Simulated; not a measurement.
# Formation energy of H_i in BAs

An H interstitial, placed at a bond centre next to As (H_i) in BAs (F4̄3m), in a supercell of 54 atoms, by PBEsol, at geometries from r²SCAN. Formation energies are given with chemical potentials of the pure elements. Each straight piece belongs to one charge state, whose charge is the slope; dots mark the transition levels.

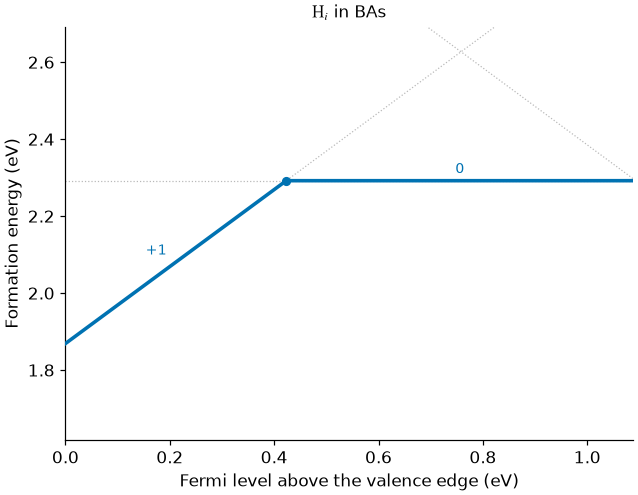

From the valence edge to the conduction edge the lowest charge state goes +1 → 0. The transition level is ε(+1/0) = 0.42 eV, counted from the valence edge. ε(0/−1) lies less than 0.2 eV outside the gap, too little to rule it out inside.

| charge state | formation energy at the valence edge (eV) | at the conduction edge (eV) |
| --- | --- | --- |
| +1 | 1.87 | 2.96 |
| 0 | 2.29 | 2.29 |
| −1 | 3.39 | 2.30 |

Charge states from +1 to −1 were run. Only this site was run; in some charge states another one may be lower. Charged states carry corrections for the periodic images and the potential's zero, of up to 0.24 eV. The gap of 1.09 eV is that of PBEsol, which is as a rule too small; with a hybrid functional levels can move by several tenths of an eV too. The chemical potential of H is that of the pure element; where a compound with the host's elements holds it more firmly, the true limit is lower, which raises all these energies alike and leaves the levels alone.

Unless a measurement is named, the values are calculated.

Wall times in the study that this comes from, which may hold more runs than are used here, all on 4 threads of Arm Neoverse V1, shared host:

| run | level | formula | atoms | charge | k-mesh | cutoff | wall time |
| --- | --- | --- | --- | --- | --- | --- | --- |
| SCF | PBEsol | B27As27H | 55 | -1 | 2×2×2 | 420 eV | 69 s |
| SCF | PBEsol, spin-polarised | B27As27H | 55 | 0 | 2×2×2 | 420 eV | 2.4 min |
| SCF | PBEsol | B27As27H | 55 | +1 | 2×2×2 | 420 eV | 70 s |
| SCF | PBEsol, spin-polarised | B27As27H | 55 | -1 | 2×2×2 | 420 eV | 2.6 min |
| SCF | PBEsol, spin-polarised | B27As27H | 55 | +1 | 2×2×2 | 420 eV | 2.7 min |
| SCF and bands | PBEsol | BAs | 2 | 0 | 6×6×6 | 420 eV | 2.2 s |
| place-levels (post-processing) | PBEsol | B27As27H | 55 | 0 | – | – | 0.32 s |

Each time is that of one step. Some steps read the files of earlier runs, which need not all be listed here.
